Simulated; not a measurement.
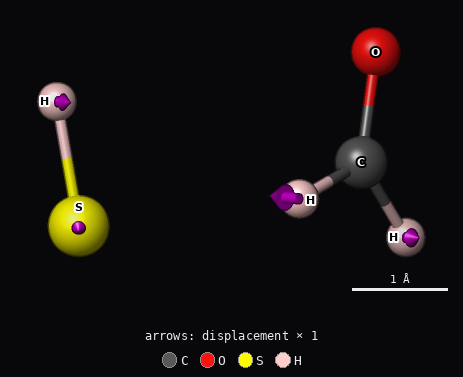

This is a constrained relaxation of CH3OS (multiplicity 2). The starting structure is drawn; purple arrows show the displacements, at their true length. The two geometries are superimposed by the best rigid fit.

The picture is a ball-and-stick view, seen face on.

The reaction that was planned forms C1–S3 (atoms numbered from 1 in input order).

Method: UKS PBE0-D4/def2-SVP. Settings: held fixed: the distance between atoms 1 (C) and 3 (S), counting from 1; force threshold 0.04 eV/Å; at most 150 steps.

### Atoms of which element are displaced furthest, and by how much?

Hydrogen: up to 0.46 Å, against 0.12 Å for sulfur.

### What happened in the run?

The energy falls by 0.042 eV in 11 accepted moves (14 points after the start). The largest force component goes from 0.69 to 0.019 eV/Å. The line search rejected the trial steps at points 1, 2, 10 of the run. An H atom moves most after the best rigid fit: 0.46 Å. By element the largest moves are H 0.46 Å, S 0.12 Å, C 0.07 Å, O 0.06 Å. Among the contacts that change: H–S 2.446 → 2.057 Å, C–H 1.108 → 1.149 Å, H–S 1.328 → 1.354 Å, C–H 1.102 → 1.119 Å.

Limits of the set-up: the start holds two separate molecules, 2.4 Å apart at their closest, whose relative position is a soft coordinate.

The PBE0-D4/def2-SVP run behind this (6 atoms in its input) took 27 s (wall time) on 2 threads of Intel Xeon Platinum 8488C. Command: `dft run in.yaml --threads 2 --pin off --events-out ev --progress --plain --max-ram 4352MiB`. The host was shared, and the program was a development build.
